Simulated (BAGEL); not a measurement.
# One shape, several levels: singlet GeSiH4F−

We compute a comparison of 6 runs (HF/STO-3G, HF/3-21G, HF/def2-SVPD, B3LYP/def2-SVPD, PBE0/def2-SVPD, RI-MP2/def2-SVPD) of singlet GeSiH4F−. 

The calculation is run with BAGEL 1.2.2.

2 further runs of the same task are left out: 1 that didn't finish, 1 set aside as unsound or not needed.

**1. Starting point**

GeSiH4F−: 7 atoms, total charge -1, spin state singlet. SMILES of the parent species: `F[SiH][GeH3]`. Geometry: relaxed at PBE0-D4/def2-TZVP. That shape belongs to the parent species and isn't relaxed for this state.

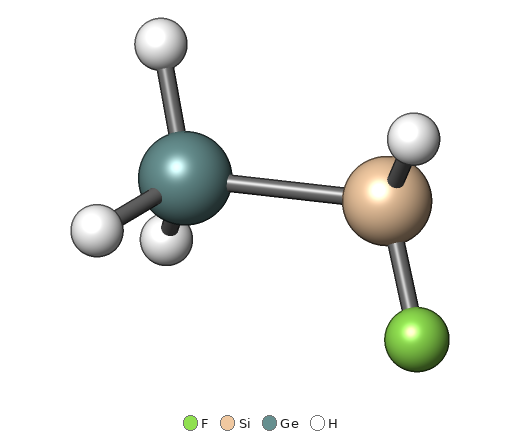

Viewed from a chosen angle; fluorine green, silicon light orange, germanium teal, hydrogen white.

**2. A single-point energy at HF/STO-3G (density fitting with qzvpp-jkfit) (run 1)**

Contents of job.json:

```json
{ "bagel" : [

{
  "title" : "molecule",
  "basis" : "sto-3g",
  "df_basis" : "qzvpp-jkfit",
  "angstrom" : true,
  "geometry" : [
    { "atom" : "F", "xyz" : [   -0.828200,   -1.797600,    1.409500 ] },
    { "atom" : "Si", "xyz" : [   -0.880400,   -1.140500,   -0.059400 ] },
    { "atom" : "Ge", "xyz" : [    0.333800,    0.913400,   -0.081600 ] },
    { "atom" : "H", "xyz" : [   -0.325400,   -2.158700,   -1.001700 ] },
    { "atom" : "H", "xyz" : [    0.289700,    1.465200,   -1.516000 ] },
    { "atom" : "H", "xyz" : [   -0.331000,    1.924700,    0.863100 ] },
    { "atom" : "H", "xyz" : [    1.802700,    0.725500,    0.340400 ] }
  ]
},
{ "title" : "hf", "charge" : -1 },
{ "title" : "print", "file" : "orbitals.molden", "orbitals" : true }

]}
```

On the command line:

```
$ BAGEL_NUM_THREADS=1 BAGEL job.json > job.out
```

Log:

```text
* using 1 threads per process

  ===============================================================
  ===============================================================

  *** Geometry ***

  { "atom" : "F", "xyz" : [     -1.565071,     -3.396972,      2.663569 ] },
  { "atom" : "Si", "xyz" : [     -1.663715,     -2.155233,     -0.112250 ] },
  { "atom" : "Ge", "xyz" : [      0.630791,      1.726076,     -0.154202 ] },
  { "atom" : "H", "xyz" : [     -0.614917,     -4.079352,     -1.892939 ] },
  { "atom" : "H", "xyz" : [      0.547454,      2.768827,     -2.864825 ] },
  { "atom" : "H", "xyz" : [     -0.625499,      3.637156,      1.631023 ] },
  { "atom" : "H", "xyz" : [      3.406609,      1.370996,      0.643263 ] },

  Number of auxiliary basis functions:      543

  Since a DF basis is specified, we compute 2- and 3-index integrals:
    o Being stored without compression. Storage requirement is 0.006 GB

  Number of basis functions:       36
  Number of electrons      :       59

    * METHOD: MOLECULE                             0.62

  *** RHF ***

  === Nuclear Repulsion ===
   243.4029952314

      * DIIS with orbital gradients will be used.

  === RHF iteration (sto-3g) ===
      0      -2437.47640545          0.00763441           0.07
      1      -2437.51947862          0.00164193           0.10
      2      -2437.52221983          0.00052573           0.11
      3      -2437.52261061          0.00009487           0.10
      4      -2437.52262961          0.00002465           0.08
      5      -2437.52263117          0.00000630           0.07
      6      -2437.52263127          0.00000089           0.07
      7      -2437.52263127          0.00000019           0.07
      8      -2437.52263127          0.00000004           0.07
      9      -2437.52263127          0.00000001           0.07
    * SCF iteration converged.

    * Permanent dipole moment:
           (   -1.003445,    -1.353176,    -0.113216) a.u.

    * METHOD: HF                                   1.18

    * METHOD: PRINT                                0.00

  ===============================================================
```

Run time: 2.4 s. Hardware: 1 thread of Intel Xeon at 2.50GHz (Skylake/Cascade Lake), shared host.

**3. A single-point energy at HF/3-21G (density fitting with qzvpp-jkfit) (run 2)**

Contents of input.json:

```json
{ "bagel": [

{
  "title": "molecule",
  "basis": "3-21g",
  "df_basis": "qzvpp-jkfit",
  "angstrom": true,
  "geometry": [
    { "atom": "F", "xyz": [   -0.828200,   -1.797600,    1.409500 ] },
    { "atom": "Si", "xyz": [   -0.880400,   -1.140500,   -0.059400 ] },
    { "atom": "Ge", "xyz": [    0.333800,    0.913400,   -0.081600 ] },
    { "atom": "H", "xyz": [   -0.325400,   -2.158700,   -1.001700 ] },
    { "atom": "H", "xyz": [    0.289700,    1.465200,   -1.516000 ] },
    { "atom": "H", "xyz": [   -0.331000,    1.924700,    0.863100 ] },
    { "atom": "H", "xyz": [    1.802700,    0.725500,    0.340400 ] }
  ]
},
{ "title": "hf", "charge": -1 },
{ "title": "print", "file": "orbitals.molden", "orbitals": true }

]}
```

On the command line:

```
$ BAGEL_NUM_THREADS=1 BAGEL input.json > input.out
```

Log:

```text
* using 1 threads per process

  ===============================================================
  ===============================================================

  *** Geometry ***

  { "atom" : "F", "xyz" : [     -1.565071,     -3.396972,      2.663569 ] },
  { "atom" : "Si", "xyz" : [     -1.663715,     -2.155233,     -0.112250 ] },
  { "atom" : "Ge", "xyz" : [      0.630791,      1.726076,     -0.154202 ] },
  { "atom" : "H", "xyz" : [     -0.614917,     -4.079352,     -1.892939 ] },
  { "atom" : "H", "xyz" : [      0.547454,      2.768827,     -2.864825 ] },
  { "atom" : "H", "xyz" : [     -0.625499,      3.637156,      1.631023 ] },
  { "atom" : "H", "xyz" : [      3.406609,      1.370996,      0.643263 ] },

  Number of auxiliary basis functions:      543

  Since a DF basis is specified, we compute 2- and 3-index integrals:
    o Being stored without compression. Storage requirement is 0.012 GB

  Number of basis functions:       52
  Number of electrons      :       59

    * METHOD: MOLECULE                             0.62

  *** RHF ***

  === Nuclear Repulsion ===
   243.4029952314

      * DIIS with orbital gradients will be used.

  === RHF iteration (3-21g) ===
      0      -2453.84946429          0.01888601           0.28
      1      -2453.92164117          0.01080686           0.14
      2      -2453.94516674          0.00092772           0.14
      3      -2453.94603275          0.00023759           0.14
      4      -2453.94612317          0.00009029           0.13
      5      -2453.94613906          0.00002535           0.16
      6      -2453.94614035          0.00000743           0.18
      7      -2453.94614043          0.00000127           0.17
      8      -2453.94614043          0.00000054           0.10
      9      -2453.94614044          0.00000020           0.13
     10      -2453.94614044          0.00000005           0.16
     11      -2453.94614044          0.00000002           0.13
     12      -2453.94614044          0.00000000           0.15
    * SCF iteration converged.

    * Permanent dipole moment:
           (   -1.201404,    -1.378093,     0.017905) a.u.

    * METHOD: HF                                   2.70

    * METHOD: PRINT                                0.01

  ===============================================================
```

Wall time 4.2 s (1 thread of Intel Xeon at 2.50GHz (Skylake/Cascade Lake), shared host).

Runs 3 to 5 aren't shown in full; the table further down has their settings and results.

**4. The energy at RI-MP2/def2-SVPD (density fitting with qzvpp-jkfit) (run 6)**

Changes to input.json since step 3:

```diff
@@ -4,3 +4,3 @@
   "title": "molecule",
-  "basis": "3-21g",
+  "basis": "def2-svpd.json",
   "df_basis": "qzvpp-jkfit",
@@ -18,3 +18,3 @@
 { "title": "hf", "charge": -1 },
-{ "title": "print", "file": "orbitals.molden", "orbitals": true }
+{ "title": "mp2", "charge": -1, "ncore": 15 }
```

The basis set def2-SVPD is read from a file made from the Basis Set Exchange's data (not shown).

On the command line:

```
$ BAGEL_NUM_THREADS=1 BAGEL input.json > input.out
```

Log:

```text
* using 1 threads per process

  ===============================================================
  ===============================================================

  *** Geometry ***

  { "atom" : "F", "xyz" : [     -1.565071,     -3.396972,      2.663569 ] },
  { "atom" : "Si", "xyz" : [     -1.663715,     -2.155233,     -0.112250 ] },
  { "atom" : "Ge", "xyz" : [      0.630791,      1.726076,     -0.154202 ] },
  { "atom" : "H", "xyz" : [     -0.614917,     -4.079352,     -1.892939 ] },
  { "atom" : "H", "xyz" : [      0.547454,      2.768827,     -2.864825 ] },
  { "atom" : "H", "xyz" : [     -0.625499,      3.637156,      1.631023 ] },
  { "atom" : "H", "xyz" : [      3.406609,      1.370996,      0.643263 ] },

  Number of auxiliary basis functions:      543

  Since a DF basis is specified, we compute 2- and 3-index integrals:
    o Being stored without compression. Storage requirement is 0.059 GB

  Number of basis functions:      117
  Number of electrons      :       59

    * METHOD: MOLECULE                             2.02

  *** RHF ***

  === Nuclear Repulsion ===
   243.4029952314

      * DIIS with orbital gradients will be used.

  === RHF iteration (def2-svpd.json) ===
      0      -2465.40184672          0.01647194           1.05
      1      -2465.53266578          0.01324440           0.73
      2      -2465.64704330          0.00135544           0.45
[... 13 lines of this table left out ...]
     16      -2465.65017691          0.00000000           0.41
    * SCF iteration converged.

    * Permanent dipole moment:
           (   -1.372669,    -1.255091,    -0.218613) a.u.

    * METHOD: HF                                  13.23

  *** RHF ***

  === Nuclear Repulsion ===
   243.4029952314

      * DIIS with orbital gradients will be used.

  === RHF iteration (def2-svpd.json) ===
      0      -2465.65017691          0.00000000           0.43
    * SCF iteration converged.

    * Permanent dipole moment:
           (   -1.372670,    -1.255091,    -0.218613) a.u.

  === DF-MP2 calculation ===

    * freezing 15 orbitals
    * 3-index integral transformation done
    * assembly done

      MP2 correlation energy:   -0.5506305245      0.35

      MP2 total energy:       -2466.2008074322

    * METHOD: MP2                                  1.20

  ===============================================================
```

Wall time 18 s (1 thread of Intel Xeon at 2.50GHz (Skylake/Cascade Lake), shared host).

**5. All runs side by side**

```
run                                                level  frozen core orbitals   energy (Eh)  HOMO energy (eV)  LUMO energy (eV)  HOMO–LUMO gap (eV)  wall time
  1         HF/STO-3G (density fitting with qzvpp-jkfit)                     –  -2437.522631              4.39             18.79               14.40      2.4 s
  2          HF/3-21G (density fitting with qzvpp-jkfit)                     –  -2453.946140             -0.74              8.68                9.42      4.2 s
  3      HF/def2-SVPD (density fitting with qzvpp-jkfit)                     –  -2465.650177             -1.05              5.62                6.67       21 s
  4   B3LYP/def2-SVPD (density fitting with qzvpp-jkfit)                     –  -2468.429211              0.89              3.75                2.86       98 s
  5    PBE0/def2-SVPD (density fitting with qzvpp-jkfit)                     –  -2467.875315              0.76              3.98                3.22    1.9 min
  6  RI-MP2/def2-SVPD (density fitting with qzvpp-jkfit)                    15  -2466.200807                 –                 –                   –       18 s
```

**6. What came out**

| quantity | value |
| --- | --- |
| run 6: total energy | -2466.20081 Eh |
| run 6: correlation energy (15 core orbitals frozen) | -550.6 mEh |

In words: Over runs 1, 2, 3, 4, 5 the HOMO–LUMO gap runs from 2.86 eV (B3LYP/def2-SVPD) to 14.40 eV (HF/STO-3G). The two ends differ in method and basis. The empty levels of an anion lie above zero and hang on the basis. Totals of different functionals can't be ranked against each other. In runs 1, 4, 5 the HOMO lies above zero, so the outermost electron may be held by the basis alone. In run 1 the basis is minimal, so the values are rough. All runs together took 4.3 min, the longest 1.9 min.
